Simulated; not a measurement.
# CH₂FNSi: a changed input and its effect

System: CH₂FNSi, SMILES F[SiH]1C=N1.
Method of run 1: RHF-MP2, frozen core/def2-TZVP.

Text and figures count atoms from 1; the logs count them from 0 in places.

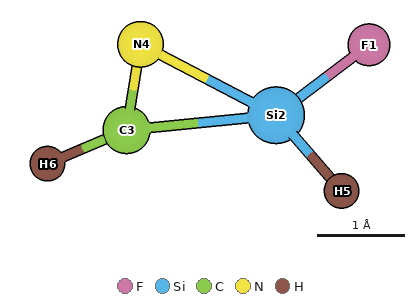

The input geometry (ball-and-stick view, seen at a tilt; atoms are numbered from 1 in the order of the input). Bond lengths as drawn: C–H 1.09 Å, C–N 1.31 Å, C–Si 1.77 Å, F–Si 1.62 Å, H–Si 1.46 Å and N–Si 1.86 Å.

### Input, run 1
```yaml
crystal:
  periodic: [false, false, false]
  atoms:
    - { symbol: F, position_ang: [1.886323, -0.311396, -0.840173] }
    - { symbol: Si, position_ang: [0.296502, -0.149832, -0.603173] }
    - { symbol: C, position_ang: [-0.541808, 0.455684, 0.832989] }
    - { symbol: "N", position_ang: [-0.492074, -0.844901, 0.931282] }
    - { symbol: H, position_ang: [-0.333613, -0.254657, -1.916488] }
    - { symbol: H, position_ang: [-0.942165, 1.191308, 1.537518] }
basis:
  gaussian: { orbitals: def2-TZVP }
hamiltonian:
  xc: hf
output:
  forces: true
correlation:
  method: mp2
```

Launched with:
```bash
dft run input.yaml --threads 1 --pin off --max-ram 2560MiB --backend cpu --events-out ev --progress --plain --runs-dir out
```

Hardware: 1 thread of Arm Neoverse N1, 98 GiB of memory available, shared host.

### Output (run 1)
```
Engine: dft, aarch64-unknown-linux-gnu
Functional definition: HF
  exchange = exact_x
  correlation = 0
921 factors; integrals over basis functions are off by at most 8.8e-4 eV
mean field evaluation 1: about -13110.8857 eV, gradient 3.8e1 eV
mean field evaluation 2: about -13111.1024 eV, gradient 3.8e1 eV
mean field evaluation 4: about -13114.1933 eV, gradient 3.7e0 eV
mean field evaluation 8: about -13114.2565 eV, gradient 3.9e-1 eV
mean field evaluation 16: about -13114.2581 eV, gradient 1.6e-6 eV
mean field -13114.25813568 eV, -481.9400973228 hartree, gradient 1.6e-6 eV, S^2 0.000000; 0 other end points of the search recorded, 0 dependent functions left out
8 core orbitals not correlated: weight in the atoms' cores, before any rotation towards them, 1.000 or more for the frozen orbitals, at most 0.000 for the correlated occupied ones
reference -13114.25813568 eV, -481.9400973228 hartree; 11, 11 occupied and 123, 123 virtual orbitals, 921 factors
second order -19.27234214 eV of doubles, -0.00000000 eV of singles
the calculation of the forces begins
Total energy: -13133.53047781 eV, -482.6483428330 hartree
Atom 0 at     1.886323    -0.311396    -0.840173 Å, force    -0.857024     0.225540     0.367179 eV/Å
Atom 1 at     0.296502    -0.149832    -0.603173 Å, force     0.023752    -0.756815     0.722391 eV/Å
Atom 2 at    -0.541808     0.455684     0.832989 Å, force     0.325873     0.540353     0.126758 eV/Å
Atom 3 at    -0.492074    -0.844901     0.931282 Å, force     0.498210     0.335961    -1.275009 eV/Å
Atom 4 at    -0.333613    -0.254657    -1.916488 Å, force     0.004412    -0.119308     0.048951 eV/Å
Atom 5 at    -0.942165     1.191308     1.537518 Å, force     0.004777    -0.225731     0.009730 eV/Å
Dipole moment:    -0.135698     0.389862    -0.210394 e Å
```

For run 2 the input was changed thus:
```diff
-    - { symbol: F, position_ang: [1.886323, -0.311396, -0.840173] }
-    - { symbol: Si, position_ang: [0.296502, -0.149832, -0.603173] }
-    - { symbol: C, position_ang: [-0.541808, 0.455684, 0.832989] }
-    - { symbol: "N", position_ang: [-0.492074, -0.844901, 0.931282] }
-    - { symbol: H, position_ang: [-0.333613, -0.254657, -1.916488] }
-    - { symbol: H, position_ang: [-0.942165, 1.191308, 1.537518] }
+    - { symbol: F, position_ang: [1.912685, -0.36791, -0.935511] }
+    - { symbol: Si, position_ang: [0.343724, -0.107616, -0.546879] }
+    - { symbol: C, position_ang: [-0.677643, 0.449114, 0.82874] }
+    - { symbol: "N", position_ang: [-0.485829, -0.848757, 0.950557] }
+    - { symbol: H, position_ang: [-0.321821, -0.205719, -1.845348] }
+    - { symbol: H, position_ang: [-1.234754, 1.163155, 1.47759] }
```

Predict how the results change.

With the same method and basis, run 2 lies 6.3 kcal/mol higher. The largest force goes from 1.410 to 1.753 eV/Å.

### Output (run 2)
```
Engine: dft, aarch64-unknown-linux-gnu
Functional definition: HF
  exchange = exact_x
  correlation = 0
919 factors; integrals over basis functions are off by at most 1.0e-3 eV
mean field evaluation 1: about -13110.4901 eV, gradient 3.8e1 eV
mean field evaluation 2: about -13110.7043 eV, gradient 3.8e1 eV
mean field evaluation 4: about -13113.8152 eV, gradient 3.7e0 eV
mean field evaluation 8: about -13113.8813 eV, gradient 4.1e-1 eV
mean field evaluation 16: about -13113.8831 eV, gradient 2.1e-6 eV
mean field -13113.88311591 eV, -481.9263156005 hartree, gradient 2.1e-6 eV, S^2 0.000000; 0 other end points of the search recorded, 0 dependent functions left out
8 core orbitals not correlated: weight in the atoms' cores, before any rotation towards them, 1.000 or more for the frozen orbitals, at most 0.000 for the correlated occupied ones
reference -13113.88311591 eV, -481.9263156005 hartree; 11, 11 occupied and 123, 123 virtual orbitals, 919 factors
second order -19.37237782 eV of doubles, -0.00000000 eV of singles
the calculation of the forces begins
Total energy: -13133.25549373 eV, -482.6382373542 hartree
Atom 0 at     1.912685    -0.367910    -0.935511 Å, force    -1.276064     0.612830     1.033643 eV/Å
Atom 1 at     0.343724    -0.107616    -0.546879 Å, force    -0.371007    -1.051161     0.356137 eV/Å
Atom 2 at    -0.677643     0.449114     0.828740 Å, force     0.834429     0.203631     0.172580 eV/Å
Atom 3 at    -0.485829    -0.848757     0.950557 Å, force     0.377506     1.005552    -1.298939 eV/Å
Atom 4 at    -0.321821    -0.205719    -1.845348 Å, force     0.042214    -0.135879     0.011925 eV/Å
Atom 5 at    -1.234754     1.163155     1.477590 Å, force     0.392922    -0.634974    -0.275347 eV/Å
Dipole moment:    -0.132518     0.433164    -0.123085 e Å
```

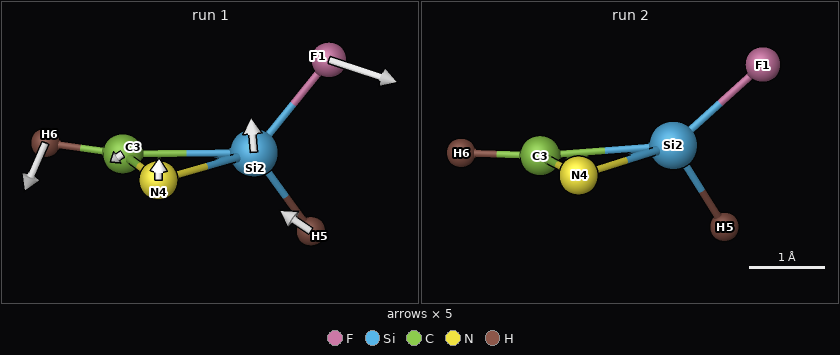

The two input geometries at one scale (ball-and-stick view, seen at a tilt). The white arrows on the first give the shifts of the atoms after the best rigid fit, magnified 5 times. The largest move after the best rigid fit is that of F1, 0.20 Å. By element the largest moves are F 0.20 Å, H 0.15 Å, Si 0.10 Å, N 0.06 Å, C 0.04 Å. Among the contacts that change: Si2–C3 1.770 → 1.802 Å, F1–Si2 1.615 → 1.637 Å, C3–H6 1.094 → 1.114 Å, C3–N4 1.305 → 1.318 Å.

### The two runs side by side

| quantity | run 1 | run 2 |
| --- | --- | --- |
| outcome | converged | converged |
| total energy (hartree) | −482.648343 | −482.638237 |
| largest force (eV/Å) | 1.410 | 1.753 |
| wall time (shared host) | 11 s | 11 s |
